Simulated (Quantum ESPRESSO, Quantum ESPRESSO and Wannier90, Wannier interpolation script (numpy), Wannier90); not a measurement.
# Berry curvature and Hall response of 2H RuFBr monolayer

Aim: the intrinsic anomalous Hall and Nernst conductivities of 2H RuFBr monolayer, and how far they are converged.

Program: Quantum ESPRESSO and Wannier90. Level of theory: PBE with U = 2 eV on Ru, plane waves, spinors with spin–orbit coupling; Wannier interpolation. Results are calculated unless marked as measured.

## 1. The structure

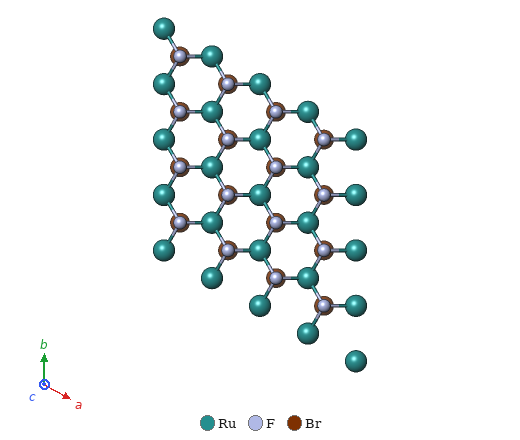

The starting structure, seen from above (ruthenium teal, fluorine light blue, bromine brown). 4×4×1 cells are drawn. Bonds to atoms that aren't drawn are left out. Some periodic images of atoms are drawn too.

The cell holds 3 atoms: 1 Ru, 1 F and 1 Br. Its edges and angles: a = 2.988 Å, b = 2.988 Å, c = 15.950 Å, α = 90.0°, β = 90.0°, γ = 120.0°. own sheet built from covalent radii, 13 A of vacuum; start for a relaxation. Vacuum lies along c.

 

## 2. Coarse relaxation

The built sheet is only a guess, so atoms and in-plane cell are relaxed first, cheaply: no spin–orbit coupling and a coarse mesh. The height of the cell is held.

Input file relax.in:

```
&control
  calculation = 'vc-relax', prefix = 'w', outdir = './tmp', pseudo_dir = './pseudo', forc_conv_thr = 2e-03, etot_conv_thr = 1e-5, nstep = 45
/
&system
  ibrav = 0, nat = 3, ntyp = 3
  ecutwfc = 76
  occupations = 'smearing', smearing = 'fd', degauss = 0.003675
  nspin = 2
  starting_magnetization(1) = 0.188
/
&electrons
  conv_thr = 1e-09, mixing_beta = 0.4, electron_maxstep = 100
/
&ions
/
&cell
  cell_dofree = '2Dxy', press_conv_thr = 2.0
/
CELL_PARAMETERS angstrom
 2.9875300000 0.0000000000 0.0000000000
 -1.4937650000 2.5872770000 0.0000000000
 0.0000000000 0.0000000000 15.9500000000
ATOMIC_SPECIES
 Ru 1.0 Ru.upf
 F 1.0 F.upf
 Br 1.0 Br.upf
ATOMIC_POSITIONS crystal
 Ru 0.0000000000 0.0000000000 0.5201315600
 F 0.3333333300 0.6666666700 0.5822796600
 Br 0.3333333300 0.6666666700 0.3975887800
K_POINTS automatic
 6 6 1 0 0 0
HUBBARD ortho-atomic
 U Ru-4d 2.0
```

Launch:

```
$ OMP_NUM_THREADS=1 mpirun -n 4 pw.x -nk 4 -in relax.in > relax.out
```

Output:

```text
[excerpt: banner, timings and solver notes left out]
Program PWSCF v.7.5 starts
     bravais-lattice index     =            0
     lattice parameter (alat)  =       5.6456  a.u.
     unit-cell volume          =     831.9792 (a.u.)^3
     number of atoms/cell      =            3
     number of atomic types    =            3
     number of electrons       =        30.00
     number of Kohn-Sham states=           19
[...]
Called by h_psi:
                                        0.00s GPU  (    2338 calls)
     General routines
     Parallel routines
     Hubbard U routines
=------------------------------------------------------------------------------=
   JOB DONE.
=------------------------------------------------------------------------------=
=------------------------------------------------------------------------------=
   JOB DONE.
=------------------------------------------------------------------------------=
[key lines of the parts left out:]
!    total energy              =    -282.72761572 Ry
total magnetization       =     4.00 Bohr mag/cell
the Fermi energy is    -0.6128 ev
convergence has been achieved in  17 iterations
```

Elapsed: 97 s, on 4 MPI ranks of AMD EPYC 9R45, shared host.

Over 12 geometries the lattice constant goes from 2.988 to 3.308 Å and the thickness between the outer atoms from 2.95 to 3.15 Å; the total force ends at 0.0031 eV/Å.

## 3. Relaxation

A finer mesh and a tighter force limit carry the relaxation on; a new start also renews the basis for the changed cell.

Input file relax.in:

```
&control
  calculation = 'vc-relax', prefix = 'w', outdir = './tmp', pseudo_dir = './pseudo', forc_conv_thr = 4e-04, etot_conv_thr = 1e-5, nstep = 45
/
&system
  ibrav = 0, nat = 3, ntyp = 3
  ecutwfc = 76
  occupations = 'smearing', smearing = 'fd', degauss = 0.003675
  nspin = 2
  starting_magnetization(1) = 0.188
/
&electrons
  conv_thr = 1e-09, mixing_beta = 0.4, electron_maxstep = 100
/
&ions
/
&cell
  cell_dofree = '2Dxy', press_conv_thr = 0.5
/
CELL_PARAMETERS angstrom
 3.3081915106 0.0000000000 0.0000000000
 -1.6540957553 2.8649778887 0.0000000000
 0.0000000000 0.0000000000 15.9500000000
ATOMIC_SPECIES
 Ru 1.0 Ru.upf
 F 1.0 F.upf
 Br 1.0 Br.upf
ATOMIC_POSITIONS crystal
 Ru -0.0000000000 -0.0000000000 0.5126914191
 F 0.3333333333 0.6666666667 0.5924526941
 Br 0.3333333333 0.6666666667 0.3948558867
K_POINTS automatic
 8 8 1 0 0 0
HUBBARD ortho-atomic
 U Ru-4d 2.0
```

Output:

```text
[excerpt: banner, timings and solver notes left out]
[banner, memory and clock lines left out]
     bravais-lattice index     =            0
     lattice parameter (alat)  =       6.2516  a.u.
     unit-cell volume          =    1020.1621 (a.u.)^3
     number of atoms/cell      =            3
     number of atomic types    =            3
     number of electrons       =        30.00
[...]
total   stress  (Ry/bohr**3)                   (kbar)     P=        1.88
   0.00002383  -0.00000000   0.00000000            3.51       -0.00        0.00
  -0.00000000   0.00002383   0.00000000           -0.00        3.51        0.00
   0.00000000   0.00000000  -0.00000929            0.00        0.00       -1.37
     XML data file, charge density, pseudopotentials, collected wavefunctions
                                        0.00s GPU  (    2776 calls)
     Hubbard U routines
     Hubbard U routines
[key lines of the parts left out:]
!    total energy              =    -282.73459217 Ry
total magnetization       =     4.00 Bohr mag/cell
the Fermi energy is    -1.3661 ev
convergence has been achieved in  17 iterations
```

It took 1.8 min on 4 MPI ranks; 7.4 min of CPU time.

Over 12 geometries the lattice constant goes from 3.308 to 3.465 Å and the thickness between the outer atoms from 3.15 to 3.02 Å; the total force ends at 0.009 eV/Å.

## 4. The state with spin–orbit coupling

Without spin–orbit coupling the anomalous Hall conductivity of a collinear magnet vanishes, so the run uses two-component states. It also sets the energy scale for the windows of the Wannier step. With the coupling on, the direction of the moments lowers the symmetry and decides which components may be finite.

Starting order: parallel moments, majority spin along (0.00, 0.00, 1.00).

Input file scf.in:

```
&control
  calculation = 'scf', prefix = 'w', outdir = './tmp', pseudo_dir = './pseudo'
/
&system
  ibrav = 0, nat = 3, ntyp = 3
  ecutwfc = 71
  occupations = 'smearing', smearing = 'fd', degauss = 0.003675
  nbnd = 39
  noncolin = .true., lspinorb = .true.
  starting_magnetization(1) = 0.188, angle1(1) = 0.0000, angle2(1) = 0.0000
/
&electrons
  conv_thr = 1e-09, mixing_beta = 0.4, mixing_mode = 'plain', electron_maxstep = 100
/
CELL_PARAMETERS angstrom
 3.46534661 0.00000000 0.00000000
 -1.73267331 3.00107820 0.00000000
 0.00000000 0.00000000 15.95000000
ATOMIC_SPECIES
 Ru 1.0 Ru.upf
 F 1.0 F.upf
 Br 1.0 Br.upf
ATOMIC_POSITIONS crystal
 Ru -0.00000000 -0.00000000 0.51304213
 F 0.33333333 0.66666667 0.58800549
 Br 0.33333333 0.66666667 0.39895238
K_POINTS automatic
 7 7 1 0 0 0
HUBBARD ortho-atomic
 U Ru-4d 2.0
```

Launch:

```
$ OMP_NUM_THREADS=1 mpirun -n 4 pw.x -nk 4 -in scf.in > scf.out
```

Output:

```text
[excerpt: banner, timings and solver notes left out]
[banner, memory and clock lines left out]
     bravais-lattice index     =            0
     lattice parameter (alat)  =       6.5486  a.u.
     unit-cell volume          =    1119.3896 (a.u.)^3
     number of atoms/cell      =            3
     number of atomic types    =            3
     number of electrons       =        30.00
     number of Kohn-Sham states=           39
     kinetic-energy cutoff     =      71.0000  Ry
     charge density cutoff     =     284.0000  Ry
     scf convergence threshold =      1.0E-09
     mixing beta               =       0.4000
     number of iterations used =            8  plain     mixing
     Exchange-correlation= PBE
                           (   1   4   3   4   0   0   0)
     Noncollinear calculation with spin-orbit
     Hubbard projectors: ortho-atomic
     Hubbard parameters of DFT+U (Dudarev formulation) in eV:
     U(Ru-4d) =  2.0000
     Internal variables: lda_plus_u =T, lda_plus_u_kind = 0
     Internal variables: orbital_resolved =F, hub_pot_fix =F, apply_U = F
     celldm(1)=   6.548556  celldm(2)=   0.000000  celldm(3)=   0.000000
     celldm(4)=   0.000000  celldm(5)=   0.000000  celldm(6)=   0.000000
     crystal axes: (cart. coord. in units of alat)
               a(1) = (   1.000000   0.000000   0.000000 )
               a(2) = (  -0.500000   0.866025   0.000000 )
               a(3) = (   0.000000   0.000000   4.602714 )
     reciprocal axes: (cart. coord. in units 2 pi/alat)
               b(1) = (  1.000000  0.577350 -0.000000 )
               b(2) = (  0.000000  1.154701  0.000000 )
               b(3) = (  0.000000 -0.000000  0.217263 )
     PseudoPot. # 1 for Ru read from file:
     ./pseudo/Ru.upf
     Pseudo is Norm-conserving + core correction, Zval = 16.0
     Generated using ONCVPSP code by D. R. Hamann
     PseudoPot. # 2 for F  read from file:
     ./pseudo/F.upf
     Pseudo is Norm-conserving + core correction, Zval =  7.0
     Generated using ONCVPSP code by D. R. Hamann
     PseudoPot. # 3 for Br read from file:
     ./pseudo/Br.upf
     Pseudo is Norm-conserving + core correction, Zval =  7.0
     Generated using ONCVPSP code by D. R. Hamann
     atomic species   valence    mass     pseudopotential
     Ru               16.00     1.00000     Ru( 1.00)
     F                 7.00     1.00000     F ( 1.00)
[... cut ...]
          k =-0.1429 0.2474 0.0000 ( 11327 PWs)   bands (ev):
   -75.2575 -72.7661 -47.2544 -46.1589 -44.4797 -42.7685 -42.0527 -41.7301
   -24.0560 -23.6900 -16.5937 -16.2269  -7.1438  -6.9308  -6.6905  -6.3029
    -5.9284  -5.8002  -5.5691  -5.5276  -4.6783  -4.5322  -4.3558  -4.1874
    -3.4147  -3.1661  -3.1432  -2.6815  -2.1144  -1.8775  -0.4064  -0.1077
     0.4698   0.8226   2.0905   2.9066   4.8953   5.0652   5.6260
          k =-0.1429 0.4124 0.0000 ( 11318 PWs)   bands (ev):
   -75.2562 -72.7644 -47.2637 -46.1604 -44.4922 -42.7750 -42.0510 -41.7462
   -24.0400 -23.6556 -16.3104 -15.9165  -7.2038  -6.9408  -6.5999  -6.2156
    -6.0938  -5.9495  -5.6865  -5.4236  -5.3690  -4.9479  -4.6960  -4.1112
    -3.8861  -3.3606  -3.1251  -2.5859  -2.0439  -1.9220  -0.5329  -0.0516
     0.6506   0.9926   3.1403   4.0687   5.2741   5.7060   6.4530
          k =-0.1429 0.5774 0.0000 ( 11318 PWs)   bands (ev):
   -75.2559 -72.7638 -47.2679 -46.1611 -44.4977 -42.7778 -42.0503 -41.7534
   -24.0331 -23.6405 -16.1728 -15.7660  -7.1878  -7.1408  -6.5422  -6.3890
    -6.2393  -5.9226  -5.7789  -5.5166  -5.2879  -4.9590  -4.8403  -4.1182
    -4.0260  -3.4371  -3.3163  -2.2175  -2.0247  -1.8816  -0.6647   0.0451
     0.8459   0.9923   3.5338   4.4517   4.8807   5.6415   7.0615
          k =-0.2857 0.4949 0.0000 ( 11309 PWs)   bands (ev):
   -75.2552 -72.7639 -47.2694 -46.1610 -44.4987 -42.7777 -42.0503 -41.7561
   -24.0332 -23.6355 -16.1420 -15.7304  -7.2946  -6.8303  -6.5286  -6.1086
    -5.9297  -5.8717  -5.7925  -5.6752  -5.3826  -5.3246  -5.0233  -4.8546
    -4.0240  -3.3569  -3.2358  -2.3365  -2.0239  -1.6674  -0.9049   0.1352
     0.8167   0.9727   3.8842   4.8173   5.1295   5.9349   6.7160
     the Fermi energy is    -1.3336 ev
!    total energy              =    -282.72608288 Ry
     estimated scf accuracy    <          5.3E-10 Ry
     smearing contrib. (-TS)   =      -0.00003538 Ry
     internal energy E=F+TS    =    -282.72604750 Ry
     The total energy is F=E-TS. E is the sum of the following terms:
     one-electron contribution =    -973.36707706 Ry
     hartree contribution      =     489.41912185 Ry
     xc contribution           =     -55.47601351 Ry
     ewald contribution        =     256.63543564 Ry
     Hubbard energy            =       0.06248558 Ry
     total magnetization       =    -0.00     0.00     3.97 Bohr mag/cell
     absolute magnetization    =     3.98 Bohr mag/cell
     convergence has been achieved in  19 iterations
     XML data file, charge density, pseudopotentials, collected wavefunctions
                                        0.00s GPU  (     249 calls)
     Hubbard U routines
Note: The following floating-point exceptions are signalling: IEEE_UNDERFLOW_FLAG IEEE_DENORMAL
Note: The following floating-point exceptions are signalling: IEEE_UNDERFLOW_FLAG IEEE_DENORMAL
Note: The following floating-point exceptions are signalling: IEEE_UNDERFLOW_FLAG IEEE_DENORMAL
Note: The following floating-point exceptions are signalling: IEEE_UNDERFLOW_FLAG IEEE_DENORMAL
Note: The following floating-point exceptions are signalling: IEEE_UNDERFLOW_FLAG IEEE_DENORMAL
Note: The following floating-point exceptions are signalling: IEEE_UNDERFLOW_FLAG IEEE_DENORMAL
Note: The following floating-point exceptions are signalling: IEEE_UNDERFLOW_FLAG IEEE_DENORMAL
```

It took 34 s on 4 MPI ranks.

Numbers from this step:

```
Fermi energy           : -1.334 eV
magnetization          : 0, 0, 3.97 μB
absolute magnetization : 3.98 μB
```

Spin moment in the sphere by atom:

```csv
atom,x (μB),y (μB),z (μB),size
Ru1,0.00,0.00,2.81,2.81
F2,0.00,0.00,0.19,0.19
Br3,0.00,0.00,0.29,0.29
```

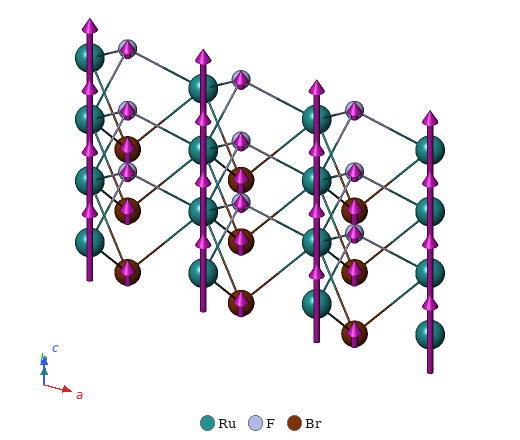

Spin moment in the sphere as arrows, the longest 2.81 μB. Each arrow also spans its atom, so small moments look longer than they are. Bonds to atoms that aren't drawn are left out. 3×3×1 cells are drawn. Some periodic images of atoms are drawn too.

The run ends ferromagnetic, in the typed pattern.

## 5. States along a path

A path that lies mostly off the mesh serves as the test of the interpolation.

Input file bands.in:

```
&control
  calculation = 'bands', prefix = 'w', outdir = './tmp', pseudo_dir = './pseudo', verbosity = 'low'
/
&system
  ibrav = 0, nat = 3, ntyp = 3
  ecutwfc = 71
  occupations = 'smearing', smearing = 'fd', degauss = 0.003675
  nbnd = 39
  noncolin = .true., lspinorb = .true.
  starting_magnetization(1) = 0.188, angle1(1) = 0.0000, angle2(1) = 0.0000
/
&electrons
  conv_thr = 1e-09, mixing_beta = 0.4, mixing_mode = 'plain', electron_maxstep = 100, diago_full_acc = .true.
/
CELL_PARAMETERS angstrom
 3.46534661 0.00000000 0.00000000
 -1.73267331 3.00107820 0.00000000
 0.00000000 0.00000000 15.95000000
ATOMIC_SPECIES
 Ru 1.0 Ru.upf
 F 1.0 F.upf
 Br 1.0 Br.upf
ATOMIC_POSITIONS crystal
 Ru -0.00000000 -0.00000000 0.51304213
 F 0.33333333 0.66666667 0.58800549
 Br 0.33333333 0.66666667 0.39895238
K_POINTS crystal_b
4
 0.00000000 0.00000000 0.00000000 10
 0.50000000 -0.00000000 0.00000000 10
 0.33333333 0.33333333 0.00000000 10
 0.00000000 0.00000000 0.00000000 10
HUBBARD ortho-atomic
 U Ru-4d 2.0
```

Launch:

```
$ OMP_NUM_THREADS=1 mpirun -n 4 pw.x -nk 4 -in bands.in > bands.out
```

Output:

```text
[excerpt: banner, timings and solver notes left out]
[banner, memory and clock lines left out]
     bravais-lattice index     =            0
     lattice parameter (alat)  =       6.5486  a.u.
     unit-cell volume          =    1119.3896 (a.u.)^3
     number of atoms/cell      =            3
     number of atomic types    =            3
     number of electrons       =        30.00
     number of Kohn-Sham states=           39
     kinetic-energy cutoff     =      71.0000  Ry
     charge density cutoff     =     284.0000  Ry
     Exchange-correlation= PBE
[...]
XML data file, pseudopotentials, collected wavefunctions
                                        0.00s GPU  (     447 calls)
     Hubbard U routines
Note: The following floating-point exceptions are signalling: IEEE_DENORMAL
Note: The following floating-point exceptions are signalling: IEEE_DENORMAL
Note: The following floating-point exceptions are signalling: IEEE_DENORMAL
Note: The following floating-point exceptions are signalling: IEEE_DENORMAL
Note: The following floating-point exceptions are signalling: IEEE_DENORMAL
Note: The following floating-point exceptions are signalling: IEEE_DENORMAL
Note: The following floating-point exceptions are signalling: IEEE_DENORMAL
```

Wall time 33 s (4 MPI ranks); 2.2 min of CPU time.

## 6. States on the Wannier mesh

This interface needs every point of a uniform mesh, without symmetry, and many empty states for the outer window.

Input file nscf.in:

```
&control
  calculation = 'nscf', prefix = 'w', outdir = './tmp', pseudo_dir = './pseudo', verbosity = 'low'
/
&system
  ibrav = 0, nat = 3, ntyp = 3
  ecutwfc = 71
  occupations = 'smearing', smearing = 'fd', degauss = 0.003675
  nbnd = 102
  noncolin = .true., lspinorb = .true.
  starting_magnetization(1) = 0.188, angle1(1) = 0.0000, angle2(1) = 0.0000
  nosym = .true., noinv = .true.
/
&electrons
  conv_thr = 1e-09, mixing_beta = 0.4, mixing_mode = 'plain', electron_maxstep = 100, diago_full_acc = .true.
/
CELL_PARAMETERS angstrom
 3.46534661 0.00000000 0.00000000
 -1.73267331 3.00107820 0.00000000
 0.00000000 0.00000000 15.95000000
ATOMIC_SPECIES
 Ru 1.0 Ru.upf
 F 1.0 F.upf
 Br 1.0 Br.upf
ATOMIC_POSITIONS crystal
 Ru -0.00000000 -0.00000000 0.51304213
 F 0.33333333 0.66666667 0.58800549
 Br 0.33333333 0.66666667 0.39895238
K_POINTS crystal
25
 0.0000000000 0.0000000000 0.0000000000 0.04000000
 0.0000000000 0.2000000000 0.0000000000 0.04000000
 0.0000000000 0.4000000000 0.0000000000 0.04000000
 ... (the rest of the uniform mesh)
HUBBARD ortho-atomic
 U Ru-4d 2.0
```

Launch:

```
$ OMP_NUM_THREADS=1 mpirun -n 4 pw.x -nk 4 -in nscf.in > nscf.out
```

Output:

```text
[excerpt: banner, timings and solver notes left out]
[banner, memory and clock lines left out]
     bravais-lattice index     =            0
     lattice parameter (alat)  =       6.5486  a.u.
     unit-cell volume          =    1119.3896 (a.u.)^3
     number of atoms/cell      =            3
     number of atomic types    =            3
     number of electrons       =        30.00
     number of Kohn-Sham states=          102
     kinetic-energy cutoff     =      71.0000  Ry
     charge density cutoff     =     284.0000  Ry
[...]
0.00s GPU  (     558 calls)
     Hubbard U routines
Note: The following floating-point exceptions are signalling: IEEE_DENORMAL
Note: The following floating-point exceptions are signalling: IEEE_DENORMAL
Note: The following floating-point exceptions are signalling: IEEE_DENORMAL
Note: The following floating-point exceptions are signalling: IEEE_DENORMAL
Note: The following floating-point exceptions are signalling: IEEE_DENORMAL
Note: The following floating-point exceptions are signalling: IEEE_DENORMAL
Note: The following floating-point exceptions are signalling: IEEE_DENORMAL
[key lines of the parts left out:]
the Fermi energy is    -1.2880 ev
```

It took 2.1 min on 4 MPI ranks.

## 7. Overlaps, projections and spin matrices

Overlaps between neighbouring points give spreads and the position operator; the spin matrices serve the spin current.

Input file pw2wan.in:

```
&inputpp
  outdir = './tmp', prefix = 'w', seedname = 'w'
  write_mmn = .true., write_amn = .true., write_spn = .true., spn_formatted = .true.
/
```

Launch:

```
$ OMP_NUM_THREADS=1 mpirun -n 4 pw2wannier90.x -in pw2wan.in > pw2wannier90.out
```

Output:

```text
[excerpt: banner, timings and solver notes left out]
[banner, memory and clock lines left out]
     Reading nscf_save data
     ./tmp/w.save/
     IMPORTANT: XC functional enforced from input :
     Exchange-correlation= PBE
                           (   1   4   3   4   0   0   0)
     Any further DFT definition will be discarded
     Please, verify this is what you really want
     Reading collected, re-writing distributed wavefunctions
      Spin CASE ( non-collinear )
  Wannier mode is: standalone
  -----------------
  *** Reading nnkp
  -----------------
[...]
0.000000    0.000000    2.361376  2  1  1    1.000000
[... cut ...]
  *** Compute  A projections
  Number of local k points =       25
  AMN calculated
  ---------------
  *** Compute  M
  ---------------
  Number of local k points =       25
  MMN calculated
  ------------------
  *** Compute  Spin
  ------------------
  Number of local k points =       25
  SPIN calculated
  *** Orbital terms are not computed
  *** SHC terms are not computed
  ----------------
  *** Write bands
  ----------------
  *** Plot info is not printed
  *** Parity info is not printed
  ------------
  *** Stop pp
  ------------
     Internal routines:
     Internal routines:
```

Wall time 18 s (4 MPI ranks).

[end of part 1 of 2]

[Logs and program files are shortened in this print: banners, set-up blocks, solver, clock and traceback lines can be left out without a mark of their own.]

[Logs are printed without paths, hosts, clocks, repeated set-up lines and the standing remarks that a program may print on its own settings, such as how far it seeks lower states.]

[Hosts, paths, dates, database ids (printed as entryN), source tags and the programs' standing remarks are cut or masked in the printed files.]

[Where a cell is said to come from a database of computed structures, the database is the Materials Project.]

[Lattice constants of own cells that a recipe calls measured were typed without a cited source.]
